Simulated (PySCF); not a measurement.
# C₃H₅FSSi: core-level calculation

C₃H₅FSSi, computed with delta-SCF UKS B3LYP, pcX-2 on the ionised atom, pcseg-1 elsewhere, spin-free X2C (PySCF 2.14.0).

Figures and captions count atoms from 1; the log counts them from 0 in places.

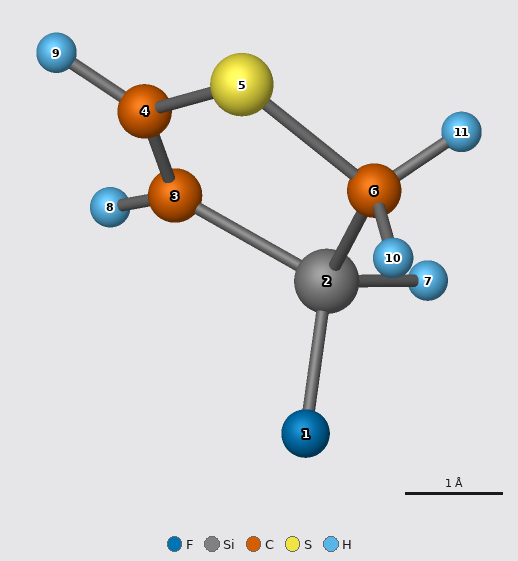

*The input geometry (ball-and-stick view, seen at a tilt; atoms are numbered from 1 in the order of the input).*

## Input file
```
{"job": {"kind": "xps", "xc": "B3LYP"}, "charge": 0, "multiplicity": 1}
F     -1.344287    -1.522010    -0.941216
Si    -0.451519    -0.790767     0.212929
C      1.282012    -0.465851    -0.308370
C      1.512501     0.851499    -0.492362
S      0.310611     2.086064    -0.207445
C     -1.015456     1.006305     0.403749
H     -0.658931    -1.617113     1.432558
H      2.080553    -1.186486    -0.499749
H      2.471653     1.257537    -0.835739
H     -1.930463     1.193525    -0.179503
H     -1.222309     1.258892     1.455168
```

The first line tells a small driver script what to run in PySCF; the rest is the geometry in Å.

Hardware: 1 CPU thread, shared host.

Command:
```bash
OMP_NUM_THREADS=1 python <driver script> task.json out
```

## Output
```
ground state, core basis on atom 0 (F), 148 functions
  cycle   1  E = -906.51943206  |g| = 6.67e-01
  cycle   2  E = -906.38944131  |g| = 1.14e+00
  cycle   3  E = -906.59731680  |g| = 9.46e-02
  cycle   4  E = -906.59934097  |g| = 3.50e-02
  cycle   5  E = -906.59964192  |g| = 1.20e-02
  cycle   6  E = -906.59967686  |g| = 3.42e-03
  cycle   7  E = -906.59967961  |g| = 1.10e-03
  cycle   8  E = -906.59967837  |g| = 3.59e-04
  E(ground) = -906.59927531 Eh
hole in F 1s of atom 0
  cycle   1  E = -880.27479060  |g| = 2.60e+00
  cycle   2  E = -880.10976415  |g| = 2.17e+00
[... 100 cycles left out ...]
  cycle   1  E = -895.27402040  |g| = 1.52e+00
  cycle   2  E = -894.45363420  |g| = 1.93e+00
  cycle   3  E = -895.79776546  |g| = 3.32e-01
  cycle   4  E = -895.83767142  |g| = 1.52e-01
  cycle   5  E = -895.84771331  |g| = 5.82e-02
  cycle   6  E = -895.84915928  |g| = 1.50e-02
  cycle   7  E = -895.84926767  |g| = 5.26e-03
  cycle   8  E = -895.84928446  |g| = 1.62e-03
  cycle   9  E = -895.84928856  |g| = 8.08e-04
  cycle  10  E = -895.84928892  |g| = 4.40e-04
  E(ion) = -895.84952727 Eh   <S^2> = 0.7620   hole on atom = 1.000   binding energy = 291.131 eV
```

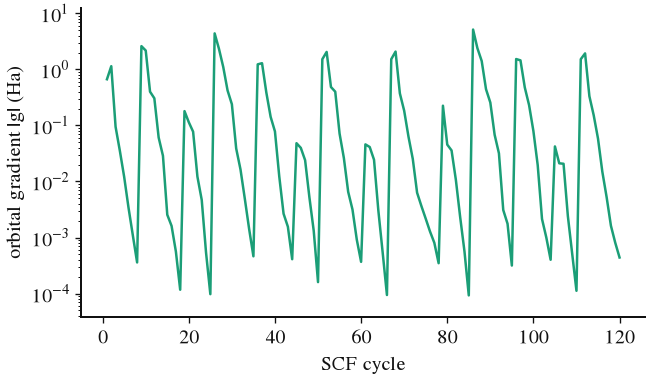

*Convergence of the self-consistent field: orbital gradient |g| against the SCF cycle.*

All cycles printed in the log are drawn one after another.

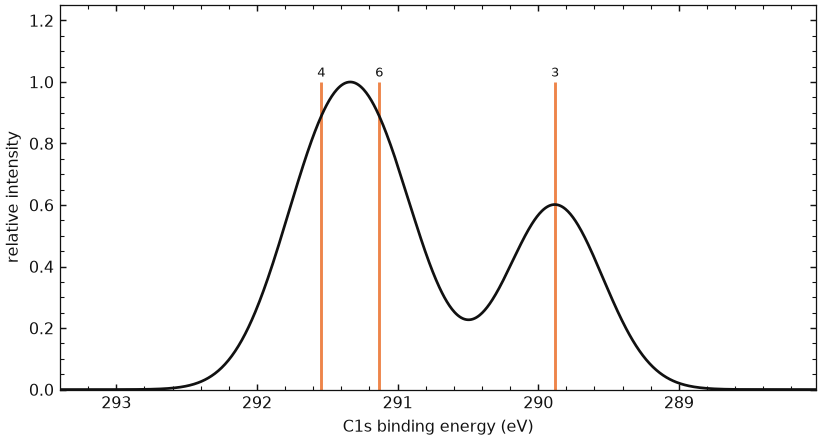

*C1s binding energies by ΔSCF of the atoms computed, labelled by atom number, with a Gaussian envelope of 0.8 eV full width.*

They run from 289.88 eV (atom 3) to 291.54 eV (atom 4).

## Results in brief

| quantity | value |
| --- | --- |
| outcome | converged |
| wall time | 70 s |
| peak memory | 0.6 GiB |

Hardware used: one thread of Arm Neoverse V1. The machine was shared with other jobs.
